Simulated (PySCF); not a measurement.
**C₂H₆O₄Si: density, localisation and related maps**

```yaml
atoms:
  - { symbol: C, position_ang: [-0.8770, 1.4076, -0.6847] }
  - { symbol: Si, position_ang: [-0.2682, -0.3663, -0.4754] }
  - { symbol: O, position_ang: [-1.1408, -1.3227, 0.5020] }
  - { symbol: O, position_ang: [-0.1607, -1.0428, -1.9312] }
  - { symbol: O, position_ang: [1.3259, -0.3116, 0.1228] }
  - { symbol: C, position_ang: [1.6171, -0.2087, 1.3877] }
  - { symbol: O, position_ang: [0.8299, -0.1669, 2.2915] }
  - { symbol: H, position_ang: [-0.2597, 1.9529, -1.3909] }
  - { symbol: H, position_ang: [-1.8959, 1.4261, -1.0556] }
  - { symbol: H, position_ang: [-0.8561, 1.9450, 0.2594] }
  - { symbol: H, position_ang: [-1.0798, -1.1749, 1.4474] }
  - { symbol: H, position_ang: [0.0509, -1.9685, -2.0337] }
  - { symbol: H, position_ang: [2.7101, -0.1687, 1.5430] }
```

Geometry: GFN2-xTB.

These are results of PBE0/def2-SVPD, SCF density, gas phase in PySCF, not measurements.

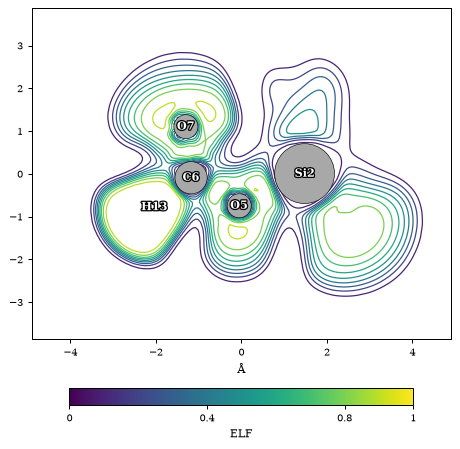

Figure 1. Electron localisation function on the plane of atoms Si2, O5 and C6. Grey discs cover the atomic cores.

What does the map show?

The plane passes through Si, O, C and H nuclei. C–O (1.20 Å): the ELF peaks at about 0.85 between the atoms; a multiple bond. C–O (1.30 Å): the ELF peaks at about 0.90 between the atoms (a polar covalent bond). Si–O (1.70 Å): the ELF peaks at about 0.90 between the atoms; a polar covalent bond. C–H (1.10 Å): the ELF climbs to about 1 towards the hydrogen, as it does in any bond to H (an ordinary covalent bond to hydrogen). The ELF also peaks beside O4, O5 and O7, away from the bonds: lone-pair regions.

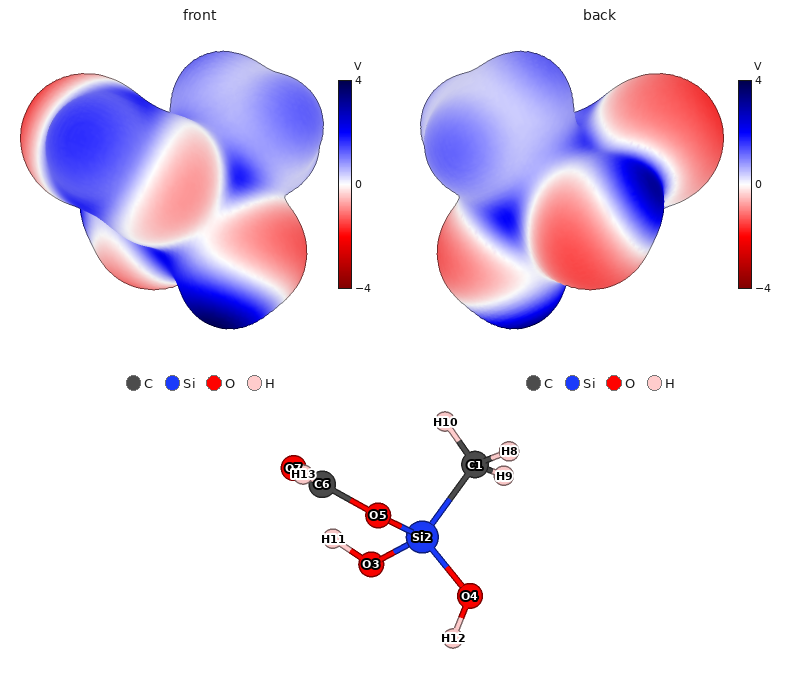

Figure 2. The molecular electrostatic potential painted on the density surface at 0.004 e/bohr³, seen from the front and from behind; red is negative and blue positive. The bare structure is drawn below in the same view.

Which sites attract a positive test charge, and which a negative one?

A positive charge is drawn to the negative regions and a negative charge to the positive ones. The most negative region (about −1.6 V) lies over O7, the most positive (about +3.6 V) over H12. O7 is a likely acceptor of a hydrogen bond.

What dipole moment does the calculation give?

Its dipole moment is 1.14 D.

Timing: the TDDFT PBE0/def2-SVPD run behind this (13 atoms in its input) took 71 s on one thread of Arm Neoverse N1, with a peak memory of 0.75 GiB. The host was shared with other jobs.
